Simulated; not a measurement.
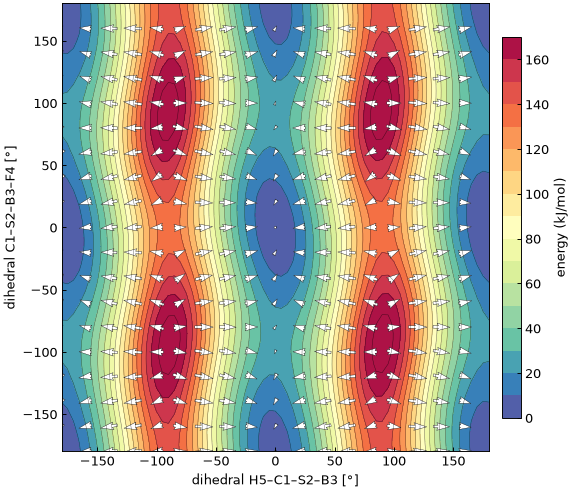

Energy landscape of CH3BFS, SMILES [CH2+]SBF, charge +1. First axis: dihedral H5–C1–S2–B3. Second axis: dihedral C1–S2–B3–F4. Nothing is relaxed (all other coordinates rigid). The grid has 18 × 18 points; 164 points were computed and 160 follow by symmetry. Points are written as (first, second). Energies are in kJ/mol, from the lowest grid point. Theory: RHF/def2-TZVP.

Drawn: filled contours, arrows along the force (downhill), their lengths compressed. Between grid points the surface is interpolated. 

Q: Where are the wells?

A: The lowest grid point is at (−180°, 0°). There are further wells near (0°, 0°) (1.9 kJ/mol above the lowest at that grid point); (−180°, −180°) (2.1 kJ/mol above the lowest at that grid point); (0°, −180°) (4.2 kJ/mol above the lowest at that grid point). The highest grid point, (−80°, −80°), lies 169 kJ/mol above the lowest. On the interpolated surface the easiest way out of the lowest well to the well at (−180°, −180°) passes a barrier of about 22 kJ/mol. Round the minimum the valley is somewhat tilted: raising dihedral H5–C1–S2–B3 shifts the best value of dihedral C1–S2–B3–F4 downwards (coupling k₁₂/√(k₁₁k₂₂) about 0.3).

The input of one point:

```yaml
crystal:
  periodic: [false, false, false]
  atoms:
    - { symbol: C, position_ang: [-0.550328, 1.217022, -0.265526] }
    - { symbol: S, position_ang: [0.95499, 0.650174, -0.118197] }
    - { symbol: B, position_ang: [0.658975, -1.229337, 0.270158] }
    - { symbol: F, position_ang: [-0.561572, -1.598029, 0.32432] }
    - { symbol: H, position_ang: [-0.690004, 2.26195, -0.487198] }
    - { symbol: H, position_ang: [-1.422403, 0.59621, -0.151909] }
    - { symbol: H, position_ang: [1.610343, -1.89799, 0.428353] }
total_charge: 1
basis:
  gaussian: { orbitals: def2-TZVP }
hamiltonian:
  xc: hf
output:
  forces: true
```

Time for the 164 points that were run: 9.2 min on 1 thread of Arm Neoverse V2 (shared host).
